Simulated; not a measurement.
Atomic calculation, with input and output: Es

- system: a free Es atom in the configuration [Xe] 4f14 5d10 5f11 6s1.5 6p6 7s2 7p0.5.
- method: scalar-relativistic Kohn-Sham, LDA (Slater exchange, Perdew-Wang correlation), spin-unpolarised, spherical densities, finite nucleus (the in-house radial solver)

Input:
```
Z 99
configuration [Xe] 4f14 5d10 5f11 6s1.5 6p6 7s2 7p0.5
relativity scalar-relativistic
functional lda,pw
spin unpolarised
nucleus finite rms 5.8505 fm
c 137.035999084
```

Energies in input and log are in hartree, lengths in bohr (the nuclear radius in fm).

Hardware: 1 CPU thread, shared host.

Output:
```
1s      1   2.0000       -5104.15039507
2s      1   2.0000        -982.44082876
2p      1   6.0000        -793.86319436
3s      1   2.0000        -253.82316446
3p      1   6.0000        -202.34751681
3d      1  10.0000        -162.51944214
4s      1   2.0000         -67.38009632
4p      1   6.0000         -50.61129695
4d      1  10.0000         -35.45454023
4f      1  14.0000         -20.01524003
5s      1   2.0000         -15.51345881
5p      1   6.0000         -10.13211906
5d      1  10.0000          -4.96510349
5f      1  11.0000          -0.29670663
6s      1   1.5000          -2.26202536
6p      1   6.0000          -1.01830328
7s      1   2.0000          -0.19619686
7p      1   0.5000          -0.05601448
Etot -33777.215781303516
Ekin 41030.277824103556
Encl -86721.72351457119
Eh 12438.040439537575
Exc -523.8105303734577
err 2.5151411770071732e-09
it 16
```

Slater integrals of the outer shells (hartree):

```
 integral   value
F0(7p,7p)  0.1584
F2(7p,7p)  0.0841
F0(7p,7s)  0.1866
G1(7p,7s)  0.0917
F0(7p,5f)  0.2082
F2(7p,5f)  0.0248
G2(7p,5f)  0.0060
G4(7p,5f)  0.0052
```

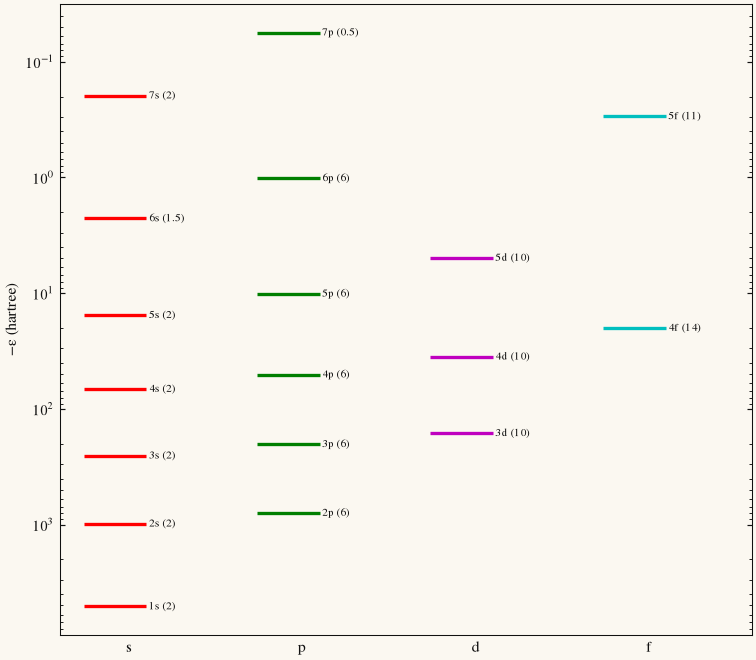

Fig. 1: All occupied levels, on a logarithmic scale of binding energy, are drawn by angular momentum (occupations in brackets). The highest occupied level is 7p at −0.0560 hartree. The highest 4 occupied levels, from the top down, are 7p (−0.0560 hartree), 7s (−0.196 hartree), 5f (−0.297 hartree), 6p (−1.02 hartree). The open 5f and 6s shells lie under a filled one.

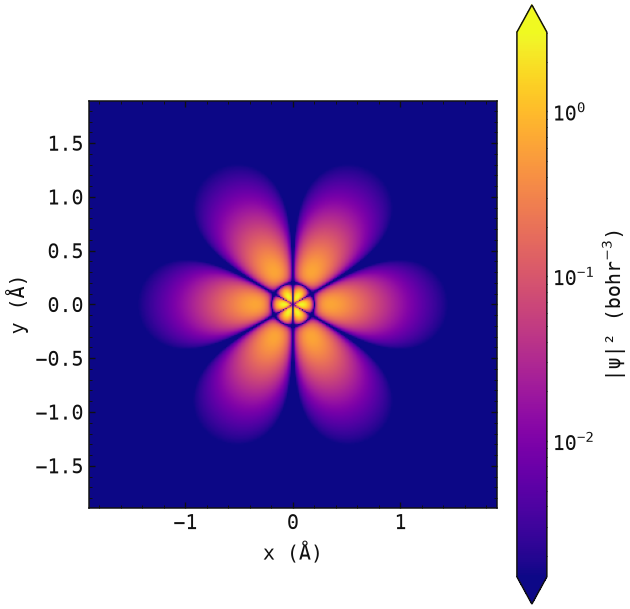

Fig. 2: One occupied orbital is shown. In the xy plane through the nucleus, the colour gives |ψ|² on a logarithmic scale. (1 bohr = 0.529 Å.) The radial function comes from the spherical calculation and is multiplied by a real spherical harmonic; the overall sign is chosen so that the largest lobe of P(r) is positive; at the scalar-relativistic level it is the large component. It is 5f(x(x²−3y²)). It has three nodal planes that hold the z axis and 1 radial node, at r = 0.377 bohr. The outermost maximum of P² lies at 0.847 bohr, ⟨r⟩ = 1.14 bohr, 90 % of the charge lies within 1.83 bohr, and the eigenvalue is −8.07 eV, with 11 electrons in the shell.

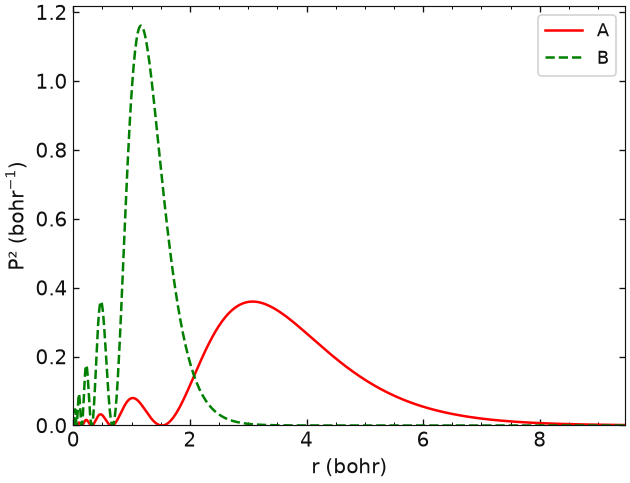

Fig. 3: The radial probability densities P² of 6s and 7s. A is 7s; B is 6s. 6s: outer maximum at 1.16 bohr, ⟨r⟩ = 1.27 bohr, 5 nodes, eigenvalue −61.6 eV; 7s: outer maximum at 3.08 bohr, ⟨r⟩ = 3.64 bohr, 6 nodes, eigenvalue −5.34 eV. The innermost lobes are too small to be seen at this scale.

Summary:

```
                       quantity                value
                        outcome            converged
                   total energy  −33777.2158 hartree
                 kinetic energy   41030.2778 hartree
        electron–nucleus energy  −86721.7235 hartree
                 Hartree energy   12438.0404 hartree
    exchange–correlation energy  −523.810530 hartree
radius at density 0.001 e/bohr³            5.18 bohr
                 SCF iterations                   16
```

Time and hardware: the run behind this needed 0.19 s of wall time on one thread (processor not recorded).
